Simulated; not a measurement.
**C₃H₁₁NSi (SMILES CCC[SiH2]N): density, localisation and related maps**

Input

```
crystal:
  periodic: [false, false, false]
  atoms:
    - symbol: C
      position_ang: [0.770348, -0.602127, -0.447375]
    - symbol: C
      position_ang: [-0.018446, 0.189731, -1.505343]
    - symbol: C
      position_ang: [-0.075507, 1.712665, -1.231267]
    - symbol: "N"
      position_ang: [-2.568576, 1.427262, 0.341891]
    - symbol: Si
      position_ang: [-1.010694, 2.242340, 0.337083]
    - symbol: H
      position_ang: [1.809067, -0.221520, -0.350795]
    - symbol: H
      position_ang: [0.295941, -0.529331, 0.552248]
    - symbol: H
      position_ang: [0.829427, -1.677883, -0.709897]
    - symbol: H
      position_ang: [-1.054621, -0.206573, -1.556893]
    - symbol: H
      position_ang: [0.432943, 0.014033, -2.506140]
    - symbol: H
      position_ang: [-0.562525, 2.233941, -2.085761]
    - symbol: H
      position_ang: [0.951529, 2.139218, -1.176823]
    - symbol: H
      position_ang: [-0.327068, 1.825187, 1.606842]
    - symbol: H
      position_ang: [-1.051057, 3.754624, 0.338054]
    - symbol: H
      position_ang: [-3.201503, 1.600549, -0.446067]
    - symbol: H
      position_ang: [-3.109684, 1.427377, 1.212182]
basis:
  gaussian:
    orbitals: def2-SVPD
hamiltonian:
  xc: pbe0
output: {forces: true, orbitals: {seedname: orbitals}}
```

Command:

```sh
dft run input.yaml --threads 2 --pin off --max-ram 4350MiB --events-out events.jsonl --progress --plain --runs-dir runs
```

Geometry: BLYP-D3(BJ)/def2-SVP.

The calculation used isolated molecule in a Gaussian basis; Kohn-Sham density functional theory, functional PBE0.

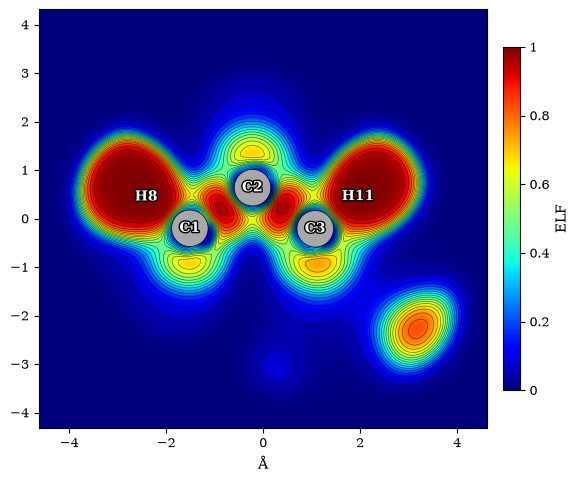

Figure 1. ELF on the plane of atoms C2, C1 and H8. Grey discs cover the atomic cores.

> What does the map show?

- Atoms in the plane: C and H.
- C–C (1.54 Å): the ELF peaks at about 0.95 between the atoms: a covalent bond.
- C–H (1.11 Å): the ELF climbs to about 1 towards the hydrogen, as it does in any bond to H (a covalent bond by its length).

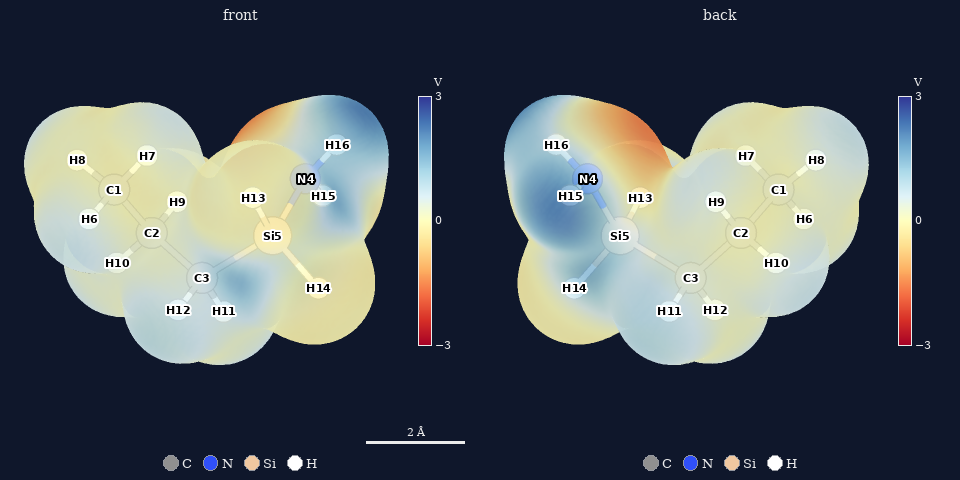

Figure 2. The electrostatic potential painted on the density surface at 0.004 e/bohr³, seen from the front and from behind; red is negative and blue positive.

> Where is the surface potential most negative and most positive?

The most negative region (about −1.5 V) lies over N4, the most positive (about +2.2 V) over H15 and H16. N4 is a likely acceptor of a hydrogen bond.

> What dipole moment does the calculation give?

Its dipole moment is 0.98 D.

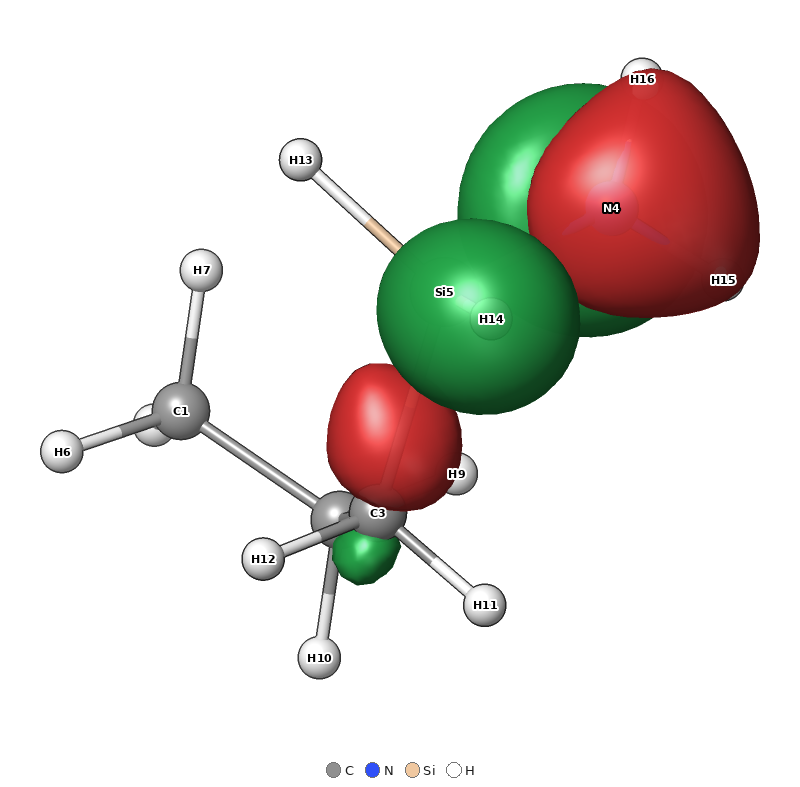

Figure 3. The HOMO at ±0.15 Å⁻³ᐟ² (green and red are the two phases), seen at an oblique angle.

> Where does this orbital lie, and at what energy?

It lies mainly on N4 (about 60 %), Si5 (about 15 %) and H14 (about 10 %). Its energy is −7.30 eV.

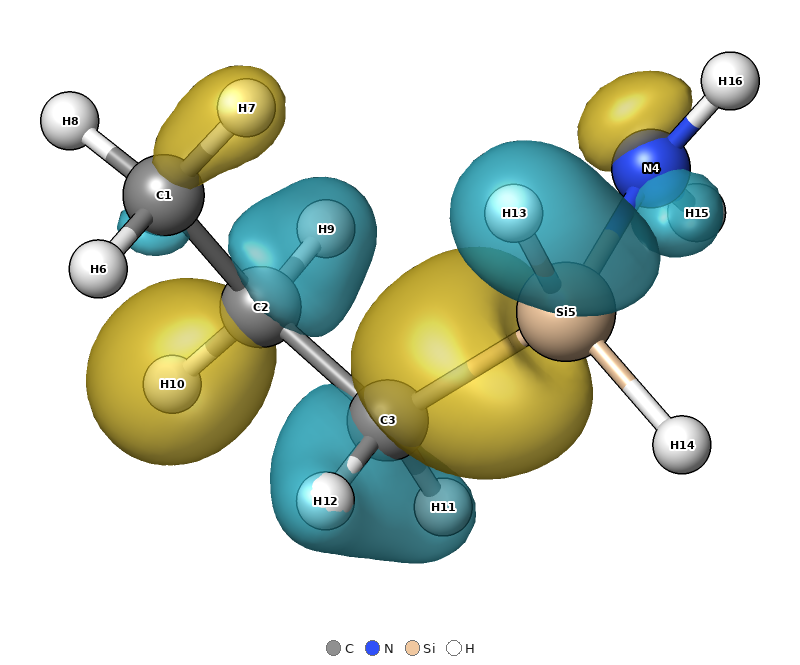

Figure 4. The HOMO−1 at ±0.15 Å⁻³ᐟ² (yellow and cyan are the two phases), seen across its widest extent.

> Describe this orbital and give its energy.

By Hirshfeld shares it lies mainly on C3 (about 25 %), Si5 (about 20 %), C2 (about 15 %), H10 (about 10 %) and H13 (about 5 %). Its energy is −8.27 eV.

Time and hardware: the run behind this (16 atoms in its input) took 6.3 s of wall time on 2 threads of Arm Neoverse V2. The host was shared, and the program was a development build.
